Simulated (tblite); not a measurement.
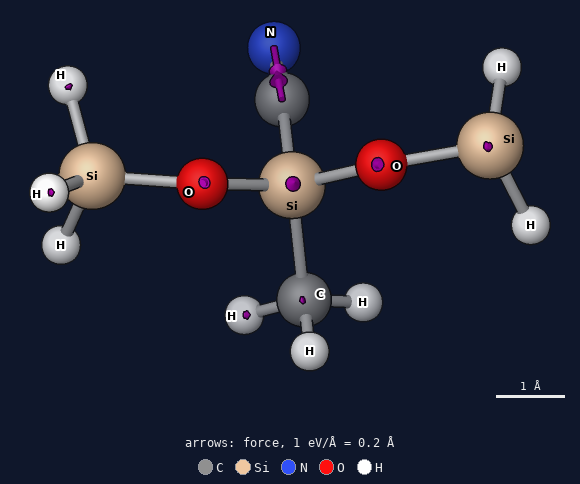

Starting geometry of C2H8NO2Si3 (multiplicity 2) with the computed forces as purple arrows. Style: ball-and-stick. Shown face on.

Method: GFN2-xTB geometry optimisation, gas phase in tblite 0.8.0. 

What follows when this structure is relaxed?

Answer. It isn't relaxed: the largest force vector, on the N atom, is 3.85 eV/Å. The final displacements have little in common with the starting forces (cosine between the two patterns 0.12). After 193 geometry steps the energy has fallen by 41.2 kJ/mol. The atom that moves furthest after the best rigid fit is an H atom (2.79 Å). Largest moves by element: H 2.79 Å, Si 1.23 Å, N 1.05 Å, O 1.05 Å, C 0.91 Å. Some distances before and after: O–Si 1.684 → 1.616 Å, C–N 1.179 → 1.145 Å, H–Si 1.482 → 1.455 Å, C–Si 1.900 → 1.873 Å. Bond angles that change, for instance: Si–O–Si 137.7° → 152.1°, Si–O–Si 137.7° → 150.3°, H–Si–H 108.6° → 117.4°. Among other motions, groups turn about O–Si by about 175°, O–Si by about 165°, O–Si by about 125°.

Timing: the GFN2-xTB geometry optimisation behind this (16 atoms in its input) needed 1.8 s on one thread of Arm Neoverse V1, with a peak memory of 0.18 GiB. The host was shared with other jobs, which can slow a run.
